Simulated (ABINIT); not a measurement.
# PbSe (Clausthalite): G0W0 in ABINIT against the screening cutoff in the self-energy, part 2 of 2

Aim: move the screening cutoff in the self-energy of a G0W0 run on PbSe (Clausthalite) over a wide range.

ABINIT 10.8.3; PBE and many-body steps on it, plane waves. Known limits of the many-body steps: not at the basis limit; model gap, bands may invert with spin-orbit coupling; exchange with frozen shells missing; screening runs away on this mesh; no spin-orbit coupling; coarse k mesh.

So far. Step 5 (4.2 Ha): The gap on the mesh goes from 0.30 eV to 0.72 eV, a correction of +0.42 eV. Step 6 (6 Ha): Against the run before, the gap moves by +0.041 eV.

## (7) 9 Ha

Level of this step: G0W0 on PBE, plane waves, norm-conserving pseudopotentials (ABINIT).

File run.abi:

```
acell 3*1.0 Angstrom
rprim 
  -0.000000000000 3.060650000000 3.060650000000
  3.060650000000 0.000000000000 3.060650000000
  3.060650000000 3.060650000000 -0.000000000000
ntypat 2
znucl 82 34
natom 2
typat 1 2
xred 
  0.000000000000 0.000000000000 0.000000000000
  0.500000000000 0.500000000000 0.500000000000
pp_dirpath "pseudos"
pseudos "Pb.upf, Se.upf"
ecut 39
ngkpt 4 4 4
nshiftk 1
shiftk 0 0 0
kptopt 1
chksymbreak 0
istwfk *1
occopt 1
irdwfk 1
optdriver 4
nband 529
gwcalctyp 0
ecutsigx 39
symsigma 1
nkptgw 2
kptgw 
  0.5000000000 0.0000000000 0.0000000000
  0.0000000000 0.0000000000 0.0000000000
bdgw 
  13 18
  13 18
ecuteps 9
irdscr 1
ppmodel 1
indata_prefix "in"
outdata_prefix "out"
tmpdata_prefix "tmp"
```

Run with:

```sh
$ OMP_NUM_THREADS=1 mpirun -n 8 abinit run.abi > log
```

Log:

```text
.Version 10.8.3 of ABINIT. v10.8.2 released Aug 2026.

 Symmetries : space group Fm -3 m (#225); Bravais cF (face-center cubic)
[... echo of the input left out ...]
== DATASET  1 ==================================================================
-   mpi_nproc: 8, omp_nthreads: 1 (-1 if OMP is not activated)

--- !DatasetInfo
iteration_state: {dtset: 1, }
dimensions: {natom: 2, nkpt: 8, mband: 529, nsppol: 1, nspinor: 1, nspden: 1, mpw: 4573, }
cutoff_energies: {ecut:  39.0, pawecutdg:  -1.0, }
[...]
Band     E0 <VxcDFT>   SigX SigC(E0)      Z dSigC/dE  Sig(E)    E-E0       E
[...]
17   8.998 -11.271  -7.663  -4.413   0.784  -0.275 -11.903  -0.632   8.367
       18   8.998 -11.271  -7.663  -4.413   0.784  -0.275 -11.903  -0.632   8.367

== END DATASET(S) ==============================================================
================================================================================

 -outvars: echo values of variables after computation  --------
           etotal      0.0000000000E+00
            nband         529
             nkpt           8
          spgroup         225
 [... the other variables as echoed above ...]

 Calculation completed.
```

It took 2.3 min on 8 MPI ranks of Intel Xeon Platinum 8259CL at 2.50GHz (Skylake/Cascade Lake), shared host; peak memory 5.4 GiB.

This step gave:

```yaml
g0w0_gap_on_the_points_computed: 0.7990 eV
starting_gap_on_the_mesh: 0.2973 eV
k_of_the_valence_top: 0.5, 0, 0
k_of_the_conduction_bottom: 0.5, 0, 0
least_direct_g0w0_gap_on_the_computed_points: 0.7990 eV
```

Against the run before, the gap moves by +0.039 eV.

## (8) 12 Ha

run.abi: that of step 7 with these lines changed.

```diff
@@ -35,3 +35,3 @@
   13 18
-ecuteps 9
+ecuteps 12
 irdscr 1
```

Log:

```text
.Version 10.8.3 of ABINIT. v10.8.2 released Aug 2026.

 Symmetries : space group Fm -3 m (#225); Bravais cF (face-center cubic)
[... echo of the input left out ...]
== DATASET  1 ==================================================================
-   mpi_nproc: 8, omp_nthreads: 1 (-1 if OMP is not activated)

--- !DatasetInfo
iteration_state: {dtset: 1, }
dimensions: {natom: 2, nkpt: 8, mband: 529, nsppol: 1, nspinor: 1, nspden: 1, mpw: 4573, }
cutoff_energies: {ecut:  39.0, pawecutdg:  -1.0, }
[...]
Band     E0 <VxcDFT>   SigX SigC(E0)      Z dSigC/dE  Sig(E)    E-E0       E
[...]
17   8.998 -11.271  -7.663  -4.416   0.784  -0.275 -11.904  -0.633   8.365
       18   8.998 -11.271  -7.663  -4.416   0.784  -0.275 -11.904  -0.633   8.365

== END DATASET(S) ==============================================================
================================================================================

 -outvars: echo values of variables after computation  --------
           etotal      0.0000000000E+00
            nband         529
             nkpt           8
          spgroup         225
 [... the other variables as echoed above ...]

 Calculation completed.
```

The job ended after 4.4 min (8 MPI ranks; peak memory 6.5 GiB; 35 min of CPU time).

This step gave:

```
G0W0 gap on the points computed              : 0.806 eV
starting gap on the mesh                     : 0.2973 eV
k of the valence top                         : 0.5, 0, 0
k of the conduction bottom                   : 0.5, 0, 0
least direct G0W0 gap on the computed points : 0.806 eV
```

Against the run before, the gap moves by +0.007 eV.

## (9) Side by side

Times are wall times on 8 MPI ranks of Intel Xeon Platinum 8259CL at 2.50GHz (Skylake/Cascade Lake), shared host, good to a factor of about two. A run's time includes the screening step that it read.

```
   run   mesh  bands  screening cutoff (eV)  DFT gap (eV)  gap on the mesh (eV)  direct (eV)  ε∞ used    time
1.2 Ha  4×4×4    529                   32.7         0.297                 0.436        0.436   106.55  12 min
2.4 Ha  4×4×4    529                   65.3         0.297                 0.614        0.614   106.55  12 min
4.2 Ha  4×4×4    529                  114.3         0.297                 0.719        0.719   106.55  12 min
  6 Ha  4×4×4    529                  163.3         0.297                 0.760        0.760   106.55  13 min
  9 Ha  4×4×4    529                  244.9         0.297                 0.799        0.799   106.55  14 min
 12 Ha  4×4×4    529                  326.5         0.297                 0.806        0.806   106.55  16 min
```

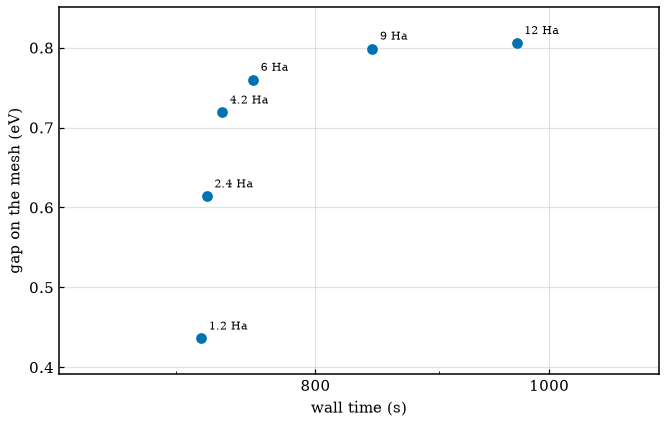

Result against wall time.

## (10) Summary of results

| Item | Value |
| --- | --- |
| 1.2 Ha | 0.436 eV |
| 2.4 Ha | 0.614 eV |
| 4.2 Ha | 0.719 eV |
| 6 Ha | 0.760 eV |
| 9 Ha | 0.799 eV |
| 12 Ha | 0.806 eV |
| known limits | not at the basis limit; model gap, bands may invert with spin-orbit coupling; exchange with frozen shells missing; screening runs away on this mesh; no spin-orbit coupling; coarse k mesh |

The setting moved: screening cutoff in the self-energy. From 1.2 Ha to 12 Ha the gap moves by +0.37 eV. It holds to 0.03 eV from 9 Ha on. Bands and screening cutoff are coupled, so a series along one setting does not show full convergence. Bands and cutoff are finite, so the gap is not at the basis limit. The miss can reach some tenths of an eV and take either sign; the mesh is an error of its own. In the G0W0 runs levels were corrected at 2 k points alone, so a gap called «on the mesh» is the least over those, and an edge elsewhere would be missed. The 4×4×4 mesh is coarse for this cell, which bears on the long-range parts of exchange and screening. Where an edge is built on 6p states of lead, bismuth or thallium, scalar-relativistic gaps usually stand too wide, by a few tenths to over one eV. With atoms this heavy and so narrow a gap, spin-orbit coupling can invert the bands. These scalar-relativistic gaps are then model values, not to be set against experiment, and a spin-orbit change taken from DFT can't simply be added. The norm-conserving file of at least one element keeps a d shell over frozen s and p shells of the same row. Exchange with those shells is missing from the self-energy, an error of 0.3 to 0.9 eV in cases checked, whose sign depends on which edge lies on those atoms. For the PBE start: On this mesh the RPA ε∞ passes 90, more than nearly any semiconductor shows; a coarse mesh does this where one point with a narrow direct gap carries much weight. The screening is then too strong, and the G0W0 gap should not be taken as the material's.

[Paths, hosts, dates, memory and timing lines, banners, echoed tables and standing remarks are left out of the program output.]

[Logs are printed without paths, hosts, clocks, repeated set-up lines and the standing remarks that a program may print on its own settings, such as how far it seeks lower states.]

[Runs of the session that timed out or met a known fault of the program may be left out.]

[Hosts, paths, dates, database ids (printed as entryN), source tags and the programs' standing remarks are cut or masked in the printed files.]

[G0W0 gaps are taken among the corrected bands and points alone; a level outside them can change the order at an edge.]

[Where the unnamed code stands beside ABINIT at settings called matched, ABINIT's density can come from a denser mesh and the files from another edition; pairs whose starting gaps differed by over 0.03 eV were left out, so agreement reads better than it is.]
